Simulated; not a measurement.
# Barriers and T(E) in Si/MgBr2/Ca

Wanted: barrier heights, local density of states and T(E) for Si/MgBr2/Ca. The semiconductor is Si diamond(111), undoped, with its far face capped by hydrogen, and the metal is Ca fcc(111), with MgBr2 1T layers between them (two layers in the relaxed core). After relaxation the nearest pair at the metal is Ca–Br at 3.40 Å, along the normal. The common net has a side of 3.83 Å, which strains the semiconductor by -1.0 %, the layer between by +0.0 % and the metal by -1.9 %, against typed lattice constants near PBE's. The first steps treat the bulk crystals alone.

Calculated with an electronic-structure code; PBE+D3(BJ) DFT, plane waves, PAW files, in the first sound run; inputs show where later runs differ.

## (1) The starting structure

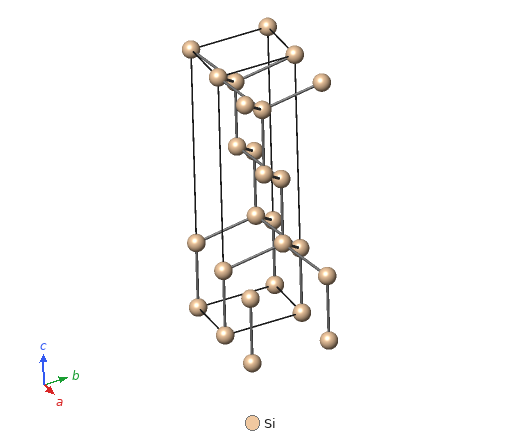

The cell as given, slightly off an axis (silicon light orange). 2×1×1 cells are drawn. Bonds to atoms that aren't drawn are left out. Some periodic images of atoms are drawn too.

As a file:

```cif
data_structure
_symmetry_space_group_name_H-M 'R-3m:H'
_symmetry_Int_Tables_number 166
_cell_length_a 3.8300
_cell_length_b 3.8300
_cell_length_c 9.5393
_cell_angle_alpha 90.000
_cell_angle_beta 90.000
_cell_angle_gamma 120.000
_cell_volume 121.18
loop_
_atom_site_label
_atom_site_type_symbol
_atom_site_symmetry_multiplicity
_atom_site_Wyckoff_symbol
_atom_site_fract_x
_atom_site_fract_y
_atom_site_fract_z
_atom_site_occupancy
Si1 Si 6 c 0.00000 0.00000 0.37500 1
```

## (2) The strained electrode, 6 atoms, electrode Si diamond(111)

The electrode is held to the junction's net and relaxed along the normal; its spacing is used for the ideal lead layers.

Input file input.yaml:

```yaml
crystal:
  lattice:
    - [3.83, 0.0, 0.0]
    - [-1.915, 3.3168772965, 0.0]
    - [0.0, 0.0, 9.5392584592]
  atoms:
    - { symbol: Si, position: [0.0, 0.0, 0.0] }
    - { symbol: Si, position: [0.0, 0.0, 0.25] }
    - { symbol: Si, position: [0.3333333333, 0.6666666667, 0.3333333333] }
    - { symbol: Si, position: [0.3333333333, 0.6666666667, 0.5833333333] }
    - { symbol: Si, position: [0.6666666667, 0.3333333333, 0.6666666667] }
    - { symbol: Si, position: [0.6666666667, 0.3333333333, 0.9166666667] }
kpoints:
  mp_grid: { grid: [12, 12, 3] }
scf:
  occupations: { method: fermi_dirac, width: 0.1 }
  max_iter: 150
hamiltonian:
  xc: pbe
  dispersion: d3bj
relax:
  f_tol: 0.01
  max_steps: 40
  cell: { fix: [a, b, angles] }
```

On the command line:

```bash
$ dft run input.yaml --threads 4 --pin off --max-ram 16384MiB --backend cpu --events-out ev --progress --plain --runs-dir out
```

Numbers of over 12 decimals in the logs are rounded to 6 here.

What it wrote:

```text
Engine: dft, aarch64-unknown-linux-gnu
Pseudopotentials: kind: paw
Pseudopotential: Si, paw, valence charge 4, recommended cutoff 420 eV (normal), Si.paw
Functional definition: PBE
  parameter kappa = 0.804
  parameter beta = 0.066725
  exchange = pbe_x(kappa = kappa, mu = beta*pi^2/3)
  correlation = pbe_c(beta = beta)
Crystal: 6 atoms, lattice volume = 121.183 Å³
Basis set: ecut = 420 eV, 2359 PW (Γ), exchange–correlation on 54×54×128 points (8 copies of the dense FFT grid, shifted against one another)
Bands: 18, of which v1, the nominal top of the filled ones, is band 12 counted from 1 (11 counted from 0)
Symmetry: 36 space group operations
Space group: R-3m (ITA 166), of the structure as read, at distance tolerance 4.9e-5 Å
k-points: 50 of 432
Non-local potential: Si, projectors of the file, l = 0: 2, l = 1: 2, l = 2: 2
PAW form: soft (Blöchl's): semilocal exchange-correlation on the pseudo side does not see the compensation charge
PAW one-centre angular grid: Si, 110 points (default); XC on 64 Gauss nodes
Initial density: superposition of atomic densities (neutral atoms: chi_scale 0, normalization atom), corrected by the library's trained network
Initial wavefunctions: pseudopotential atomic-orbital guess
Functional: x = pbe(κ = 0.804, μ = 0.219515), c = pbe(β = 0.066725)
SCF iter   1: F=—  HF=-3816.709188 eV  |F-HF|=—  |Δ(HF+E_count)|=         —  Δρ=1.18e-3  dr2=9.80e-4  ethr=1.77e-3  ⟨swp⟩=6.6  Hψ=5646  notcnv=0
preconditioner: auto → Resta (q_TF=auto, 2.083 Å⁻¹)  ε∞=5.4  [insulator: Δε(μ)=0.652 eV  Ē_g=7.875 eV  σ=0.100 eV  W_gap=0.92  n_scr=24 (ndim 8)  ℏωp=16.5 eV  f_vac=0.000  D(μ)=0.04/eV (n_scr^D=0)  ε∞_Penn≈5.4]
SCF iter   2: F=—  HF=-3816.710142 eV  |F-HF|=—  |Δ(HF+E_count)|=   9.54e-4  Δρ=6.35e-4  dr2=2.96e-4  ethr=4.08e-6  ⟨swp⟩=2.2  Hψ=1825  notcnv=0
SCF iter   3: F=—  HF=-3816.710311 eV  |F-HF|=—  |Δ(HF+E_count)|=   1.69e-4  Δρ=7.70e-5  dr2=7.57e-6  ethr=1.23e-6  ⟨swp⟩=2.0  Hψ=1500  notcnv=0
SCF iter   4: F=—  HF=-3816.710314 eV  |F-HF|=—  |Δ(HF+E_count)|=   3.49e-6  Δρ=2.12e-5  dr2=9.08e-7  ethr=3.16e-8  ⟨swp⟩=2.0  Hψ=1471  notcnv=0
iter 5 did not close the SCF: its close was put off for the readings that it lacked (scf_convergence_deferred on its scf_iter line)
SCF iter   5: F=-3816.710315 eV  HF=-3816.710315 eV  |F-HF|=2.14e-8  |Δ(HF+E_count)|=   4.59e-7  Δρ=4.00e-6  dr2=1.21e-8  ethr=3.78e-9  ⟨swp⟩=2.0  Hψ=1472  notcnv=0
SCF iter   6: F=-3816.710315 eV  HF=-3816.710315 eV  |F-HF|=1.16e-10  |Δ(HF+E_count)|=   2.52e-8  Δρ=1.42e-6  dr2=1.59e-9  ethr=5.05e-11  ⟨swp⟩=2.0  Hψ=3061  notcnv=0
SCF 1 converged in 6 iterations: F = -3816.710315 eV  dr2 = 1.59e-9
  greatest PAW one-centre occupation: 0.634 electrons in one spin orbital (limit 2), on the Si atom at site 5 (counted from 0), in its partial waves of l = 0
relax step   1: F+E_penalty+E_count = -3816.71031454 eV  Δ(F+E_penalty+E_count) = +0.000e0 eV  max|allowed force component| = 1.739e-1 eV/Å  Δτ_max = 0.0000 Å  P = -1.198 GPa  Ω = 121.183 Å³  fix = [a, b, alpha, beta, gamma]  reactions: a -0.078, b -0.078 GPa  (6 SCF iters, dr2 threshold 1.00e-7 eV, accepted)
Crystal: 6 atoms, lattice volume = 119.463 Å³
Basis set: ecut = 420 eV, 2287 PW (Γ), exchange–correlation on 54×54×128 points (8 copies of the dense FFT grid, shifted against one another)
Initial density: handed on by an earlier stage of this run
Initial wavefunctions: those handed on with the density
iter 1 solved again at ethr=1.10e-5 eV; its pass at ethr=3.10e-3 eV (dr2=2.63e-3 eV) is discarded
SCF iter   1: F=—  HF=-3816.731346 eV  |F-HF|=—  |Δ(HF+E_count)|=         —  Δρ=1.39e-3  dr2=3.25e-3  ethr=1.10e-5  ⟨swp⟩=2.3  Hψ=5966  notcnv=0
preconditioner: auto → Resta (q_TF=auto, 2.088 Å⁻¹)  ε∞=5.4  [insulator: Δε(μ)=0.693 eV  Ē_g=7.930 eV  σ=0.100 eV  W_gap=0.93  n_scr=24 (ndim 8)  ℏωp=16.6 eV  f_vac=0.000  D(μ)=0.05/eV (n_scr^D=0)  ε∞_Penn≈5.4]
SCF iter   2: F=—  HF=-3816.730471 eV  |F-HF|=—  |Δ(HF+E_count)|=   8.75e-4  Δρ=7.56e-4  dr2=1.00e-3  ethr=1.10e-5  ⟨swp⟩=1.4  Hψ=1063  notcnv=0
SCF iter   3: F=—  HF=-3816.730167 eV  |F-HF|=—  |Δ(HF+E_count)|=   3.04e-4  Δρ=8.55e-5  dr2=1.17e-5  ethr=4.18e-6  ⟨swp⟩=2.4  Hψ=1445  notcnv=0
SCF iter   4: F=—  HF=-3816.730174 eV  |F-HF|=—  |Δ(HF+E_count)|=   7.72e-6  Δρ=1.42e-5  dr2=2.89e-7  ethr=2.50e-9  ⟨swp⟩=3.3  Hψ=3817  notcnv=0
SCF iter   5: F=-3816.730175 eV  HF=-3816.730175 eV  |F-HF|=2.79e-8  |Δ(HF+E_count)|=   2.42e-7  Δρ=3.31e-6  dr2=9.47e-9  ethr=1.20e-9  ⟨swp⟩=2.2  Hψ=3207  notcnv=0
SCF 2 converged in 5 iterations: F = -3816.730175 eV  dr2 = 9.47e-9
  greatest PAW one-centre occupation: 0.635 electrons in one spin orbital (limit 2), on the Si atom at site 5 (counted from 0), in its partial waves of l = 0
relax step   2: F+E_penalty+E_count = -3816.73017467 eV  Δ(F+E_penalty+E_count) = -1.986e-2 eV  max|allowed force component| = 9.220e-2 eV/Å  Δτ_max = 0.0025 Å  P = +0.041 GPa  Ω = 119.463 Å³  energy of the carried Pulay correction = +2.419e-4 eV  fix = [a, b, alpha, beta, gamma]  reactions: a +0.326, b +0.326 GPa  (5 SCF iters, dr2 threshold 6.00e-7 eV, accepted)
Crystal: 6 atoms, lattice volume = 119.303 Å³
iter 1 solved again at ethr=2.76e-7 eV; its pass at ethr=3.10e-3 eV (dr2=6.62e-5 eV) is discarded
SCF iter   1: F=—  HF=-3816.731267 eV  |F-HF|=—  |Δ(HF+E_count)|=         —  Δρ=3.06e-4  dr2=9.88e-5  ethr=2.76e-7  ⟨swp⟩=2.7  Hψ=5803  notcnv=0
preconditioner: auto → Resta (q_TF=auto, 2.088 Å⁻¹)  ε∞=5.4  [insulator: Δε(μ)=0.685 eV  Ē_g=7.932 eV  σ=0.100 eV  W_gap=0.93  n_scr=24 (ndim 8)  ℏωp=16.7 eV  f_vac=0.000  D(μ)=0.05/eV (n_scr^D=0)  ε∞_Penn≈5.4]
SCF iter   2: F=—  HF=-3816.731244 eV  |F-HF|=—  |Δ(HF+E_count)|=   2.25e-5  Δρ=1.66e-4  dr2=2.83e-5  ethr=2.76e-7  ⟨swp⟩=1.9  Hψ=1336  notcnv=0
SCF iter   3: F=-3816.731239 eV  HF=-3816.731238 eV  |F-HF|=1.15e-7  |Δ(HF+E_count)|=   5.91e-6  Δρ=1.23e-5  dr2=2.38e-7  ethr=2.50e-9  ⟨swp⟩=3.5  Hψ=3859  notcnv=0
SCF 3 converged in 3 iterations: F = -3816.731239 eV  dr2 = 2.38e-7
relax step   3: F+E_penalty+E_count = -3816.73123861 eV  Δ(F+E_penalty+E_count) = -1.064e-3 eV  max|allowed force component| = 2.577e-4 eV/Å  Δτ_max = 0.0029 Å  P = +0.161 GPa  Ω = 119.303 Å³  energy of the carried Pulay correction = +2.646e-4 eV  fix = [a, b, alpha, beta, gamma]  reactions: a +0.217, b +0.217 GPa  (3 SCF iters, dr2 threshold 6.00e-7 eV, accepted)
Initial wavefunctions: pseudopotential atomic-orbital guess (no wavefunctions were taken with the density)
iter 1 solved again at ethr=4.99e-8 eV; its pass at ethr=3.10e-3 eV (dr2=1.20e-5 eV) is discarded
SCF iter   1: F=—  HF=-3816.731014 eV  |F-HF|=—  |Δ(HF+E_count)|=         —  Δρ=1.68e-5  dr2=2.43e-7  ethr=4.99e-8  ⟨swp⟩=3.1  Hψ=8289  notcnv=0
preconditioner: auto → Resta (q_TF=auto, 2.088 Å⁻¹)  ε∞=5.4  [insulator: Δε(μ)=0.687 eV  Ē_g=7.932 eV  σ=0.100 eV  W_gap=0.93  n_scr=24 (ndim 8)  ℏωp=16.7 eV  f_vac=0.000  D(μ)=0.05/eV (n_scr^D=0)  ε∞_Penn≈5.4]
SCF iter   2: F=—  HF=-3816.731011 eV  |F-HF|=—  |Δ(HF+E_count)|=   2.40e-6  Δρ=9.90e-6  dr2=1.06e-7  ethr=1.01e-9  ⟨swp⟩=2.7  Hψ=1515  notcnv=0
SCF iter   3: F=—  HF=-3816.731011 eV  |F-HF|=—  |Δ(HF+E_count)|=   1.55e-7  Δρ=1.49e-6  dr2=1.32e-9  ethr=4.40e-10  ⟨swp⟩=2.0  Hψ=1486  notcnv=0
SCF iter   4: F=—  HF=-3816.731012 eV  |F-HF|=—  |Δ(HF+E_count)|=   4.23e-9  Δρ=3.80e-7  dr2=1.33e-10  ethr=5.50e-12  ⟨swp⟩=2.0  Hψ=1473  notcnv=0
SCF iter   5: F=-3816.731012 eV  HF=-3816.731012 eV  |F-HF|=4.09e-12  |Δ(HF+E_count)|=  3.52e-10  Δρ=6.00e-8  dr2=2.97e-12  ethr=1.00e-12  ⟨swp⟩=4.1  Hψ=2918  notcnv=0
SCF 4 converged in 5 iterations: F = -3816.731012 eV  dr2 = 2.97e-12
relax step   4: F+E_penalty+E_count = -3816.73101150 eV  Δ(F+E_penalty+E_count) = +2.271e-4 eV  max|allowed force component| = 2.385e-4 eV/Å  Δτ_max = 0.0000 Å  P = +0.157 GPa  Ω = 119.303 Å³  fix = [a, b, alpha, beta, gamma]  reactions: a +0.215, b +0.215 GPa  stress off target by 4.03e-2 GPa on what of the cell is left free  SCF on the basis re-selected at this cell (its energy is not comparable with the rows above)  (5 SCF iters)
basis re-selected at this cell: Δ(F+E_penalty+E_count) = +2.271e-4 eV, ΔP = -0.004 GPa vs the last step (what re-selecting the basis moved, of the pressure what is left beyond the Pulay correction that the steps carried, after the strain that the cell walked since its last selection, with what the two solves' SCF thresholds leave and, on support functions, any second-order correction that the steps lacked; it is no m [...]
SCF converged after 5 iterations
Free energy (F): -3816.731012 eV
Harris-Foulkes:  -3816.731012 eV  (|F-HF|=4.09e-12)
Internal energy: -3816.728362 eV  (E = F + TS)
E sigma→0 (E₀):  -3816.729687 eV
Entropy (-TS):   -0.002649 eV (-0.442 meV/atom)
Fermi energy:    6.595383 eV
--- Per-component energies (eV) ---
  E_band       = 29.218419
  E_kinetic    = 243.213374
  E_local      = -163.193142  (includes V_loc(G=0)·N_el)
  E_nonlocal   = 156.358892
  E_hartree    = 44.482233
  E_xc         = -331.613827
  E_vxc        = -281.093326  (∫ρ·V_xc dr)
  E_paw        = -3076.913464  (= ΣΔE_a)
  E_vpaw       = -15.031871  (= ΣTr[D̂ρ^β])
  E_aug_tail   = 0.000037  (compensation charges beyond the density's cutoff)
  E_ewald      = -687.164217
  E_disp       = -1.898248  (pairwise vdW)
  E_smearing   = -0.002649  (= −TS)
  E_closure    = 0.000000  (closes the sum)
  Σ components = -3816.731012   (vs F -3816.731012, Δ=0.00e0)
--- Forces (eV/Å), atoms counted from 1 ---
  atom   1  Si    -0.00000000    -0.00000000    -0.00023848
  atom   2  Si     0.00000000     0.00000000     0.00023848
  atom   3  Si    -0.00000000    -0.00000000    -0.00023848
  atom   4  Si     0.00000000     0.00000000     0.00023848
  atom   5  Si    -0.00000000    -0.00000000    -0.00023848
  atom   6  Si     0.00000000     0.00000000     0.00023848
  max |Σ_I F_I| component: 1.23e-16 eV/Å
--- Stress (GPa, compression-positive) ---
        0.215212       0.000000       0.000000
       -0.000000       0.215212      -0.000000
        0.000000      -0.000000       0.040301
  P = ⅓ Tr σ = 0.1569 GPa (1.569 kbar)
--- Relaxed structure (3 steps of the walk, 3 accepted, 1 SCFs on fresh bases) ---
  F+E_penalty+E_count = -3816.73101150 eV   max|allowed force component| = 2.385e-4 eV/Å   (the final SCF, on the basis selected at the relaxed cell)
  cell:  # Å, volume = 119.3029 Å³
    - [3.830000, 0, 0]
    - [-1.915000, 3.316877, 0]
    - [0, 0, 9.391236]
  atoms:
    - { symbol: Si, position: [0, 0, 4.765278329143061e-5] }
    - { symbol: Si, position: [0, 0, 0.249952] }
    - { symbol: Si, position: [0.333333, 0.666667, 0.333381] }
    - { symbol: Si, position: [0.333333, 0.666667, 0.583286] }
    - { symbol: Si, position: [0.666667, 0.333333, 0.666714] }
    - { symbol: Si, position: [0.666667, 0.333333, 0.916619] }
```

Elapsed: 5 s, on 4 threads of Arm Neoverse V2, shared host; peak memory 0.44 GiB.

The steps of the relaxation:

```
step  energy less that of the first step (eV)  largest force component (eV/Å)  pressure (GPa)  volume (Å³)
   1                                   0.0000                          0.1739           -1.20       121.18
   2                                  -0.0199                          0.0922            0.04       119.46
   3                                  -0.0209                          0.0003            0.16       119.30
  4*                                  -0.0207                          0.0002            0.16       119.30
```

Relaxation steps marked * repeat the geometry before them on a plane-wave basis chosen anew for their cell, so energy and pressure can jump there.

The run keeps the 36 symmetry operations that it works with, so distortions that break them were not tested.

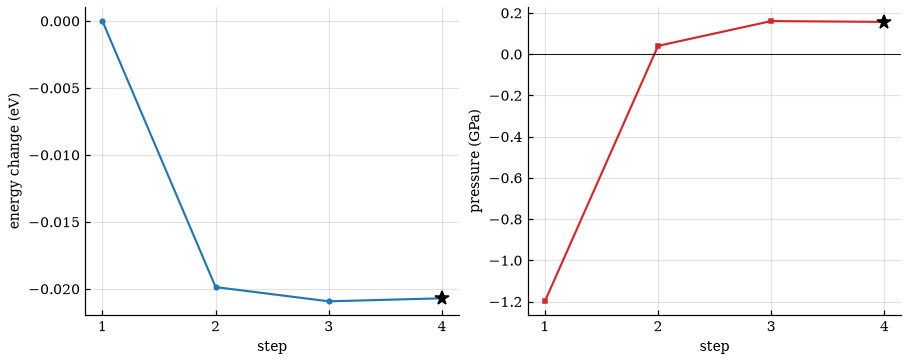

Energy and pressure along the relaxation. Stars mark steps on a basis chosen anew.

```
     cell as run  before  after  change
           a (Å)   3.830  3.830  +0.0 %
           b (Å)   3.830  3.830  +0.0 %
           c (Å)   9.539  9.391  -1.6 %
volume (Å³/atom)   20.20  19.88  -1.6 %
```

The relaxed structure:

```xyz
6
Lattice="3.8300 0.0000 0.0000 -1.9150 3.3169 0.0000 0.0000 0.0000 9.3912" Properties=species:S:1:pos:R:3 pbc="T T T"
Si    0.0000    0.0000    0.0004
Si    0.0000    0.0000    2.3474
Si    0.0000    2.2113    3.1309
Si    0.0000    2.2113    5.4778
Si    1.9150    1.1056    6.2613
Si    1.9150    1.1056    8.6082
```

This step gave:

```yaml
free_energy: -3816.7310 eV
fermi_energy: 6.595 eV
pressure: 0.1569 GPa
```

The relaxation ends with a largest force component of 2.4e-4 eV/Å.

[end of part 1 of 5]

[Logs are printed without paths, hosts, clocks, repeated set-up lines and the standing remarks that a program may print on its own settings, such as how far it seeks lower states.]

[Hosts, paths, dates, database ids (printed as entryN), source tags and the programs' standing remarks are cut or masked in the printed files.]
